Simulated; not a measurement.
AlSiH3ClOF: molecular dynamics (part 1 of 2)

The run: molecular dynamics of AlSiH3ClOF. Method and program: RHF/6-31G*.

It belongs to a series of runs on one base structure; here: dynamics from the last frame of an earlier run.

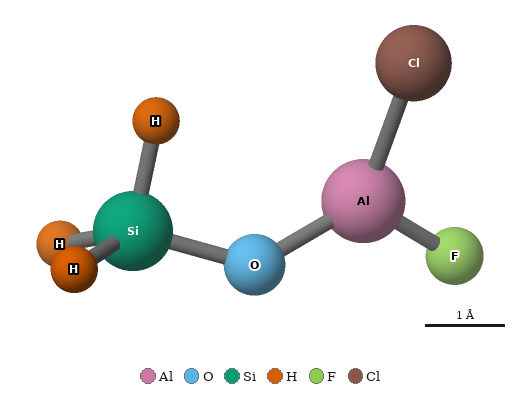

Figure 1. The starting structure (ball-and-stick view, seen at a tilt). Sticks mark near contacts.

**Input**
```yaml
crystal:
  periodic: [false, false, false]
  atoms:
    - { symbol: Al, position_ang: [-0.026104, -0.033744, -0.074666] }
    - { symbol: O, position_ang: [-0.453489, 0.199263, 1.538338] }
    - { symbol: Si, position_ang: [-1.510209, -0.513789, 2.525161] }
    - { symbol: H, position_ang: [-2.403067, -0.916776, 1.46249] }
    - { symbol: H, position_ang: [-1.028747, -1.748709, 3.310483] }
    - { symbol: H, position_ang: [-2.292489, 0.337928, 3.46682] }
    - { symbol: F, position_ang: [1.497526, 0.092718, -0.625592] }
    - { symbol: Cl, position_ang: [-1.451669, 0.084371, -1.590217] }
basis:
  gaussian: { orbitals: "6-31G*" }
hamiltonian:
  xc: hf
md:
  timestep: 0.5
  n_steps: 150
  ensemble: nve
  temperature: 300.0
  initial_velocities: maxwell_boltzmann
  seed: 245214
```

Hardware: 1 thread of Arm Neoverse V2, 24 GiB of memory available, shared host.

Run as:
```bash
dft run input.yaml --threads 1 --pin off --max-ram 2048MiB --backend cpu --events-out ev --progress --plain --runs-dir out
```

**The program's output**
```
Engine: dft, aarch64-unknown-linux-gnu
Functional definition: HF
  exchange = exact_x
  correlation = 0
907 factors; integrals over basis functions are off by at most 4.8e-4 eV
mean field evaluation 1: about -31740.4417 eV, gradient 4.5e1 eV
mean field evaluation 2: about -31740.5060 eV, gradient 4.5e1 eV
mean field evaluation 4: about -31744.3339 eV, gradient 2.6e0 eV
mean field evaluation 8: about -31744.3656 eV, gradient 2.0e-4 eV
mean field -31744.36564110 eV, -1166.5839202066 hartree, gradient 1.6e-5 eV, S^2 0.000000; 0 other end points of the search recorded, 0 dependent functions left out
the calculation of the forces begins
reference -31744.36564110 eV, -1166.5839202066 hartree; 32, 32 occupied and 61, 61 virtual orbitals, 907 factors
md step     0: t =     0.00 fs  T =   300.0 K  F+E_penalty+E_count = -31744.36564110 eV  E_kin = 0.232668 eV  conserved = -31744.13297310 eV  (35 SCF iters)
these checks for a lower state are left out or cut short: starts, cluster_reference, orbital_swaps, neighbouring_geometries, increment
907 factors; integrals over basis functions are off by at most 4.8e-4 eV
mean field evaluation 16: about -31744.3836 eV, gradient 9.2e-6 eV
mean field -31744.38356840 eV, -1166.5845790227 hartree, gradient 1.1e-5 eV, S^2 0.000000; 0 other end points of the search recorded, 0 dependent functions left out
the calculation of the forces begins
reference -31744.38356840 eV, -1166.5845790227 hartree; 32, 32 occupied and 61, 61 virtual orbitals, 907 factors
md step     1: t =     0.50 fs  T =   323.1 K  F+E_penalty+E_count = -31744.38356840 eV  E_kin = 0.250577 eV  conserved = -31744.13299111 eV  (26 SCF iters)
[... from here on the SCF iterations and repeated set-up lines of each step are left out, up to the last step ...]
md step     2: t =     1.00 fs  T =   355.0 K  F+E_penalty+E_count = -31744.40835328 eV  E_kin = 0.275287 eV  conserved = -31744.13306638 eV  (26 SCF iters)
md step     3: t =     1.50 fs  T =   394.1 K  F+E_penalty+E_count = -31744.43880761 eV  E_kin = 0.305620 eV  conserved = -31744.13318799 eV  (25 SCF iters)
md step     4: t =     2.00 fs  T =   438.0 K  F+E_penalty+E_count = -31744.47300618 eV  E_kin = 0.339666 eV  conserved = -31744.13334062 eV  (26 SCF iters)
md step     5: t =     2.50 fs  T =   483.6 K  F+E_penalty+E_count = -31744.50853529 eV  E_kin = 0.375029 eV  conserved = -31744.13350591 eV  (26 SCF iters)
md step     6: t =     3.00 fs  T =   527.5 K  F+E_penalty+E_count = -31744.54278685 eV  E_kin = 0.409122 eV  conserved = -31744.13366469 eV  (26 SCF iters)
md step     7: t =     3.50 fs  T =   566.7 K  F+E_penalty+E_count = -31744.57326975 eV  E_kin = 0.439472 eV  conserved = -31744.13379729 eV  (26 SCF iters)
md step     8: t =     4.00 fs  T =   598.3 K  F+E_penalty+E_count = -31744.59792781 eV  E_kin = 0.464044 eV  conserved = -31744.13388399 eV  (26 SCF iters)
md step     9: t =     4.50 fs  T =   620.9 K  F+E_penalty+E_count = -31744.61545089 eV  E_kin = 0.481543 eV  conserved = -31744.13390757 eV  (26 SCF iters)
md step    10: t =     5.00 fs  T =   634.0 K  F+E_penalty+E_count = -31744.62554050 eV  E_kin = 0.491683 eV  conserved = -31744.13385755 eV  (26 SCF iters)
md step    11: t =     5.50 fs  T =   638.7 K  F+E_penalty+E_count = -31744.62905896 eV  E_kin = 0.495323 eV  conserved = -31744.13373570 eV  (26 SCF iters)
md step    12: t =     6.00 fs  T =   637.5 K  F+E_penalty+E_count = -31744.62797313 eV  E_kin = 0.494410 eV  conserved = -31744.13356267 eV  (26 SCF iters)
md step    13: t =     6.50 fs  T =   633.9 K  F+E_penalty+E_count = -31744.62501801 eV  E_kin = 0.491642 eV  conserved = -31744.13337640 eV  (27 SCF iters)
md step    14: t =     7.00 fs  T =   631.6 K  F+E_penalty+E_count = -31744.62309777 eV  E_kin = 0.489873 eV  conserved = -31744.13322446 eV  (26 SCF iters)
md step    15: t =     7.50 fs  T =   633.6 K  F+E_penalty+E_count = -31744.62455330 eV  E_kin = 0.491404 eV  conserved = -31744.13314897 eV  (26 SCF iters)
md step    16: t =     8.00 fs  T =   641.3 K  F+E_penalty+E_count = -31744.63052344 eV  E_kin = 0.497353 eV  conserved = -31744.13317058 eV  (26 SCF iters)
md step    17: t =     8.50 fs  T =   654.2 K  F+E_penalty+E_count = -31744.64062848 eV  E_kin = 0.507347 eV  conserved = -31744.13328156 eV  (26 SCF iters)
md step    18: t =     9.00 fs  T =   670.0 K  F+E_penalty+E_count = -31744.65308678 eV  E_kin = 0.519637 eV  conserved = -31744.13345012 eV  (26 SCF iters)
md step    19: t =     9.50 fs  T =   685.4 K  F+E_penalty+E_count = -31744.66520689 eV  E_kin = 0.531575 eV  conserved = -31744.13363209 eV  (26 SCF iters)
md step    20: t =    10.00 fs  T =   696.6 K  F+E_penalty+E_count = -31744.67407234 eV  E_kin = 0.540288 eV  conserved = -31744.13378469 eV  (26 SCF iters)
md step    21: t =    10.50 fs  T =   700.6 K  F+E_penalty+E_count = -31744.67720799 eV  E_kin = 0.543331 eV  conserved = -31744.13387734 eV  (26 SCF iters)
md step    22: t =    11.00 fs  T =   695.2 K  F+E_penalty+E_count = -31744.67307314 eV  E_kin = 0.539179 eV  conserved = -31744.13389448 eV  (26 SCF iters)
md step    23: t =    11.50 fs  T =   680.1 K  F+E_penalty+E_count = -31744.66132112 eV  E_kin = 0.527487 eV  conserved = -31744.13383439 eV  (26 SCF iters)
md step    24: t =    12.00 fs  T =   656.5 K  F+E_penalty+E_count = -31744.64283093 eV  E_kin = 0.509123 eV  conserved = -31744.13370840 eV  (26 SCF iters)
md step    25: t =    12.50 fs  T =   626.6 K  F+E_penalty+E_count = -31744.61953974 eV  E_kin = 0.486003 eV  conserved = -31744.13353640 eV  (26 SCF iters)
md step    26: t =    13.00 fs  T =   594.1 K  F+E_penalty+E_count = -31744.59412480 eV  E_kin = 0.460779 eV  conserved = -31744.13334573 eV  (36 SCF iters)
md step    27: t =    13.50 fs  T =   562.7 K  F+E_penalty+E_count = -31744.56957353 eV  E_kin = 0.436408 eV  conserved = -31744.13316588 eV  (26 SCF iters)
md step    28: t =    14.00 fs  T =   536.0 K  F+E_penalty+E_count = -31744.54870758 eV  E_kin = 0.415682 eV  conserved = -31744.13302599 eV  (27 SCF iters)
md step    29: t =    14.50 fs  T =   516.8 K  F+E_penalty+E_count = -31744.53372756 eV  E_kin = 0.400780 eV  conserved = -31744.13294805 eV  (27 SCF iters)
md step    30: t =    15.00 fs  T =   506.6 K  F+E_penalty+E_count = -31744.52586433 eV  E_kin = 0.392921 eV  conserved = -31744.13294327 eV  (27 SCF iters)
md step    31: t =    15.50 fs  T =   505.7 K  F+E_penalty+E_count = -31744.52519895 eV  E_kin = 0.392189 eV  conserved = -31744.13301035 eV  (27 SCF iters)
md step    32: t =    16.00 fs  T =   512.6 K  F+E_penalty+E_count = -31744.53067952 eV  E_kin = 0.397543 eV  conserved = -31744.13313683 eV  (27 SCF iters)
md step    33: t =    16.50 fs  T =   524.8 K  F+E_penalty+E_count = -31744.54031850 eV  E_kin = 0.407017 eV  conserved = -31744.13330184 eV  (26 SCF iters)
md step    34: t =    17.00 fs  T =   539.0 K  F+E_penalty+E_count = -31744.55152518 eV  E_kin = 0.418046 eV  conserved = -31744.13347920 eV  (26 SCF iters)
md step    35: t =    17.50 fs  T =   551.7 K  F+E_penalty+E_count = -31744.56152211 eV  E_kin = 0.427880 eV  conserved = -31744.13364200 eV  (26 SCF iters)
md step    36: t =    18.00 fs  T =   559.6 K  F+E_penalty+E_count = -31744.56779384 eV  E_kin = 0.434032 eV  conserved = -31744.13376137 eV  (26 SCF iters)
md step    37: t =    18.50 fs  T =   560.5 K  F+E_penalty+E_count = -31744.56854327 eV  E_kin = 0.434732 eV  conserved = -31744.13381118 eV  (26 SCF iters)
md step    38: t =    19.00 fs  T =   553.6 K  F+E_penalty+E_count = -31744.56310084 eV  E_kin = 0.429329 eV  conserved = -31744.13377219 eV  (26 SCF iters)
md step    39: t =    19.50 fs  T =   539.7 K  F+E_penalty+E_count = -31744.55221270 eV  E_kin = 0.418573 eV  conserved = -31744.13363964 eV  (26 SCF iters)
md step    40: t =    20.00 fs  T =   521.8 K  F+E_penalty+E_count = -31744.53809223 eV  E_kin = 0.404662 eV  conserved = -31744.13343008 eV  (26 SCF iters)
md step    41: t =    20.50 fs  T =   504.1 K  F+E_penalty+E_count = -31744.52412715 eV  E_kin = 0.390941 eV  conserved = -31744.13318617 eV  (25 SCF iters)
md step    42: t =    21.00 fs  T =   491.6 K  F+E_penalty+E_count = -31744.51419951 eV  E_kin = 0.381230 eV  conserved = -31744.13296928 eV  (26 SCF iters)
md step    43: t =    21.50 fs  T =   488.5 K  F+E_penalty+E_count = -31744.51173198 eV  E_kin = 0.378891 eV  conserved = -31744.13284081 eV  (27 SCF iters)
md step    44: t =    22.00 fs  T =   497.6 K  F+E_penalty+E_count = -31744.51873666 eV  E_kin = 0.385896 eV  conserved = -31744.13284106 eV  (28 SCF iters)
md step    45: t =    22.50 fs  T =   518.6 K  F+E_penalty+E_count = -31744.53520201 eV  E_kin = 0.402230 eV  conserved = -31744.13297222 eV  (27 SCF iters)
md step    46: t =    23.00 fs  T =   549.1 K  F+E_penalty+E_count = -31744.55906220 eV  E_kin = 0.425864 eV  conserved = -31744.13319802 eV  (25 SCF iters)
md step    47: t =    23.50 fs  T =   584.5 K  F+E_penalty+E_count = -31744.58675558 eV  E_kin = 0.453298 eV  conserved = -31744.13345753 eV  (26 SCF iters)
md step    48: t =    24.00 fs  T =   619.5 K  F+E_penalty+E_count = -31744.61415480 eV  E_kin = 0.480466 eV  conserved = -31744.13368881 eV  (26 SCF iters)
md step    49: t =    24.50 fs  T =   649.5 K  F+E_penalty+E_count = -31744.63753619 eV  E_kin = 0.503691 eV  conserved = -31744.13384519 eV  (25 SCF iters)
md step    50: t =    25.00 fs  T =   671.0 K  F+E_penalty+E_count = -31744.65432180 eV  E_kin = 0.520417 eV  conserved = -31744.13390449 eV  (26 SCF iters)
md step    51: t =    25.50 fs  T =   682.8 K  F+E_penalty+E_count = -31744.66345542 eV  E_kin = 0.529588 eV  conserved = -31744.13386716 eV  (26 SCF iters)
md step    52: t =    26.00 fs  T =   685.5 K  F+E_penalty+E_count = -31744.66541594 eV  E_kin = 0.531664 eV  conserved = -31744.13375159 eV  (25 SCF iters)
md step    53: t =    26.50 fs  T =   681.3 K  F+E_penalty+E_count = -31744.66194153 eV  E_kin = 0.528354 eV  conserved = -31744.13358760 eV  (26 SCF iters)
md step    54: t =    27.00 fs  T =   673.3 K  F+E_penalty+E_count = -31744.65556462 eV  E_kin = 0.522155 eV  conserved = -31744.13340994 eV  (35 SCF iters)
md step    55: t =    27.50 fs  T =   665.1 K  F+E_penalty+E_count = -31744.64905849 eV  E_kin = 0.515805 eV  conserved = -31744.13325338 eV  (26 SCF iters)
md step    56: t =    28.00 fs  T =   659.8 K  F+E_penalty+E_count = -31744.64488626 eV  E_kin = 0.511739 eV  conserved = -31744.13314676 eV  (26 SCF iters)
md step    57: t =    28.50 fs  T =   659.7 K  F+E_penalty+E_count = -31744.64474200 eV  E_kin = 0.511634 eV  conserved = -31744.13310823 eV  (25 SCF iters)
md step    58: t =    29.00 fs  T =   665.5 K  F+E_penalty+E_count = -31744.64925704 eV  E_kin = 0.516114 eV  conserved = -31744.13314305 eV  (26 SCF iters)
md step    59: t =    29.50 fs  T =   676.5 K  F+E_penalty+E_count = -31744.65791074 eV  E_kin = 0.524667 eV  conserved = -31744.13324375 eV  (25 SCF iters)
md step    60: t =    30.00 fs  T =   690.8 K  F+E_penalty+E_count = -31744.66914186 eV  E_kin = 0.535749 eV  conserved = -31744.13339288 eV  (26 SCF iters)
md step    61: t =    30.50 fs  T =   705.4 K  F+E_penalty+E_count = -31744.68061722 eV  E_kin = 0.547050 eV  conserved = -31744.13356743 eV  (26 SCF iters)
md step    62: t =    31.00 fs  T =   716.7 K  F+E_penalty+E_count = -31744.68959415 eV  E_kin = 0.555852 eV  conserved = -31744.13374264 eV  (26 SCF iters)
md step    63: t =    31.50 fs  T =   721.3 K  F+E_penalty+E_count = -31744.69332129 eV  E_kin = 0.559428 eV  conserved = -31744.13389373 eV  (25 SCF iters)
md step    64: t =    32.00 fs  T =   716.2 K  F+E_penalty+E_count = -31744.68944290 eV  E_kin = 0.555447 eV  conserved = -31744.13399639 eV  (26 SCF iters)
md step    65: t =    32.50 fs  T =   699.3 K  F+E_penalty+E_count = -31744.67638669 eV  E_kin = 0.542358 eV  conserved = -31744.13402901 eV  (26 SCF iters)
md step    66: t =    33.00 fs  T =   670.1 K  F+E_penalty+E_count = -31744.65370328 eV  E_kin = 0.519727 eV  conserved = -31744.13397619 eV  (26 SCF iters)
md step    67: t =    33.50 fs  T =   629.8 K  F+E_penalty+E_count = -31744.62229764 eV  E_kin = 0.488463 eV  conserved = -31744.13383513 eV  (25 SCF iters)
md step    68: t =    34.00 fs  T =   581.3 K  F+E_penalty+E_count = -31744.58445806 eV  E_kin = 0.450837 eV  conserved = -31744.13362104 eV  (26 SCF iters)
md step    69: t =    34.50 fs  T =   528.9 K  F+E_penalty+E_count = -31744.54359394 eV  E_kin = 0.410223 eV  conserved = -31744.13337131 eV  (26 SCF iters)
md step    70: t =    35.00 fs  T =   477.7 K  F+E_penalty+E_count = -31744.50364679 eV  E_kin = 0.370508 eV  conserved = -31744.13313845 eV  (26 SCF iters)
md step    71: t =    35.50 fs  T =   432.3 K  F+E_penalty+E_count = -31744.46827233 eV  E_kin = 0.335296 eV  conserved = -31744.13297631 eV  (26 SCF iters)
md step    72: t =    36.00 fs  T =   396.0 K  F+E_penalty+E_count = -31744.44001379 eV  E_kin = 0.307093 eV  conserved = -31744.13292121 eV  (26 SCF iters)
md step    73: t =    36.50 fs  T =   369.8 K  F+E_penalty+E_count = -31744.41974538 eV  E_kin = 0.286767 eV  conserved = -31744.13297846 eV  (26 SCF iters)
md step    74: t =    37.00 fs  T =   352.6 K  F+E_penalty+E_count = -31744.40658635 eV  E_kin = 0.273465 eV  conserved = -31744.13312143 eV  (26 SCF iters)
md step    75: t =    37.50 fs  T =   341.7 K  F+E_penalty+E_count = -31744.39830495 eV  E_kin = 0.265003 eV  conserved = -31744.13330223 eV  (26 SCF iters)
md step    76: t =    38.00 fs  T =   333.4 K  F+E_penalty+E_count = -31744.39204980 eV  E_kin = 0.258580 eV  conserved = -31744.13346953 eV  (26 SCF iters)
md step    77: t =    38.50 fs  T =   324.4 K  F+E_penalty+E_count = -31744.38515137 eV  E_kin = 0.251569 eV  conserved = -31744.13358211 eV  (26 SCF iters)
md step    78: t =    39.00 fs  T =   312.2 K  F+E_penalty+E_count = -31744.37577240 eV  E_kin = 0.242155 eV  conserved = -31744.13361765 eV  (26 SCF iters)
md step    79: t =    39.50 fs  T =   296.2 K  F+E_penalty+E_count = -31744.36327846 eV  E_kin = 0.229706 eV  conserved = -31744.13357287 eV  (26 SCF iters)
md step    80: t =    40.00 fs  T =   277.0 K  F+E_penalty+E_count = -31744.34830963 eV  E_kin = 0.214850 eV  conserved = -31744.13345988 eV  (26 SCF iters)
md step    81: t =    40.50 fs  T =   257.0 K  F+E_penalty+E_count = -31744.33259785 eV  E_kin = 0.199295 eV  conserved = -31744.13330242 eV  (26 SCF iters)
md step    82: t =    41.00 fs  T =   239.1 K  F+E_penalty+E_count = -31744.31859661 eV  E_kin = 0.185466 eV  conserved = -31744.13313051 eV  (34 SCF iters)
md step    83: t =    41.50 fs  T =   227.0 K  F+E_penalty+E_count = -31744.30900102 eV  E_kin = 0.176024 eV  conserved = -31744.13297661 eV  (26 SCF iters)
md step    84: t =    42.00 fs  T =   223.5 K  F+E_penalty+E_count = -31744.30623257 eV  E_kin = 0.173363 eV  conserved = -31744.13287003 eV  (26 SCF iters)
md step    85: t =    42.50 fs  T =   231.0 K  F+E_penalty+E_count = -31744.31197318 eV  E_kin = 0.179141 eV  conserved = -31744.13283172 eV  (25 SCF iters)
md step    86: t =    43.00 fs  T =   250.1 K  F+E_penalty+E_count = -31744.32682946 eV  E_kin = 0.193959 eV  conserved = -31744.13287080 eV  (27 SCF iters)
md step    87: t =    43.50 fs  T =   280.1 K  F+E_penalty+E_count = -31744.35018718 eV  E_kin = 0.217204 eV  conserved = -31744.13298305 eV  (26 SCF iters)
md step    88: t =    44.00 fs  T =   318.6 K  F+E_penalty+E_count = -31744.38027796 eV  E_kin = 0.247126 eV  conserved = -31744.13315197 eV  (26 SCF iters)
md step    89: t =    44.50 fs  T =   362.4 K  F+E_penalty+E_count = -31744.41443504 eV  E_kin = 0.281082 eV  conserved = -31744.13335314 eV  (25 SCF iters)
md step    90: t =    45.00 fs  T =   407.3 K  F+E_penalty+E_count = -31744.44947922 eV  E_kin = 0.315920 eV  conserved = -31744.13355940 eV  (26 SCF iters)
md step    91: t =    45.50 fs  T =   449.3 K  F+E_penalty+E_count = -31744.48216411 eV  E_kin = 0.348422 eV  conserved = -31744.13374207 eV  (26 SCF iters)
md step    92: t =    46.00 fs  T =   484.5 K  F+E_penalty+E_count = -31744.50963093 eV  E_kin = 0.375756 eV  conserved = -31744.13387501 eV  (26 SCF iters)
md step    93: t =    46.50 fs  T =   510.5 K  F+E_penalty+E_count = -31744.52982442 eV  E_kin = 0.395888 eV  conserved = -31744.13393662 eV  (26 SCF iters)
md step    94: t =    47.00 fs  T =   526.0 K  F+E_penalty+E_count = -31744.54182976 eV  E_kin = 0.407916 eV  conserved = -31744.13391330 eV  (25 SCF iters)
md step    95: t =    47.50 fs  T =   531.6 K  F+E_penalty+E_count = -31744.54607215 eV  E_kin = 0.412267 eV  conserved = -31744.13380536 eV  (26 SCF iters)
md step    96: t =    48.00 fs  T =   529.5 K  F+E_penalty+E_count = -31744.54429761 eV  E_kin = 0.410667 eV  conserved = -31744.13363103 eV  (26 SCF iters)
md step    97: t =    48.50 fs  T =   523.3 K  F+E_penalty+E_count = -31744.53926945 eV  E_kin = 0.405842 eV  conserved = -31744.13342757 eV  (26 SCF iters)
md step    98: t =    49.00 fs  T =   517.0 K  F+E_penalty+E_count = -31744.53417377 eV  E_kin = 0.400928 eV  conserved = -31744.13324601 eV  (26 SCF iters)
md step    99: t =    49.50 fs  T =   514.1 K  F+E_penalty+E_count = -31744.53183571 eV  E_kin = 0.398700 eV  conserved = -31744.13313525 eV  (26 SCF iters)
md step   100: t =    50.00 fs  T =   516.8 K  F+E_penalty+E_count = -31744.53396770 eV  E_kin = 0.400841 eV  conserved = -31744.13312652 eV  (26 SCF iters)
md step   101: t =    50.50 fs  T =   525.4 K  F+E_penalty+E_count = -31744.54069561 eV  E_kin = 0.407474 eV  conserved = -31744.13322112 eV  (26 SCF iters)
md step   102: t =    51.00 fs  T =   537.9 K  F+E_penalty+E_count = -31744.55053458 eV  E_kin = 0.417143 eV  conserved = -31744.13339170 eV  (27 SCF iters)
md step   103: t =    51.50 fs  T =   550.9 K  F+E_penalty+E_count = -31744.56080935 eV  E_kin = 0.427218 eV  conserved = -31744.13359178 eV  (26 SCF iters)
md step   104: t =    52.00 fs  T =   560.4 K  F+E_penalty+E_count = -31744.56836189 eV  E_kin = 0.434589 eV  conserved = -31744.13377267 eV  (25 SCF iters)
md step   105: t =    52.50 fs  T =   562.7 K  F+E_penalty+E_count = -31744.57030771 eV  E_kin = 0.436412 eV  conserved = -31744.13389540 eV  (25 SCF iters)
md step   106: t =    53.00 fs  T =   555.4 K  F+E_penalty+E_count = -31744.56464728 eV  E_kin = 0.430709 eV  conserved = -31744.13393865 eV  (26 SCF iters)
md step   107: t =    53.50 fs  T =   537.3 K  F+E_penalty+E_count = -31744.55062364 eV  E_kin = 0.416727 eV  conserved = -31744.13389688 eV  (26 SCF iters)
md step   108: t =    54.00 fs  T =   509.4 K  F+E_penalty+E_count = -31744.52882150 eV  E_kin = 0.395043 eV  conserved = -31744.13377884 eV  (26 SCF iters)
md step   109: t =    54.50 fs  T =   473.8 K  F+E_penalty+E_count = -31744.50104110 eV  E_kin = 0.367438 eV  conserved = -31744.13360347 eV  (35 SCF iters)
md step   110: t =    55.00 fs  T =   434.0 K  F+E_penalty+E_count = -31744.47000221 eV  E_kin = 0.336605 eV  conserved = -31744.13339762 eV  (26 SCF iters)
md step   111: t =    55.50 fs  T =   394.2 K  F+E_penalty+E_count = -31744.43892231 eV  E_kin = 0.305730 eV  conserved = -31744.13319189 eV  (26 SCF iters)
md step   112: t =    56.00 fs  T =   358.5 K  F+E_penalty+E_count = -31744.41102385 eV  E_kin = 0.278005 eV  conserved = -31744.13301850 eV  (25 SCF iters)
md step   113: t =    56.50 fs  T =   330.2 K  F+E_penalty+E_count = -31744.38902835 eV  E_kin = 0.256124 eV  conserved = -31744.13290469 eV  (25 SCF iters)
md step   114: t =    57.00 fs  T =   311.8 K  F+E_penalty+E_count = -31744.37472494 eV  E_kin = 0.241857 eV  conserved = -31744.13286776 eV  (26 SCF iters)
md step   115: t =    57.50 fs  T =   304.0 K  F+E_penalty+E_count = -31744.36869634 eV  E_kin = 0.235785 eV  conserved = -31744.13291118 eV  (25 SCF iters)
```

Run time: the run behind this (8 atoms in its input) took 5.1 min on one thread of Arm Neoverse V2. The machine was shared, so the time is rough. The program was a development build.
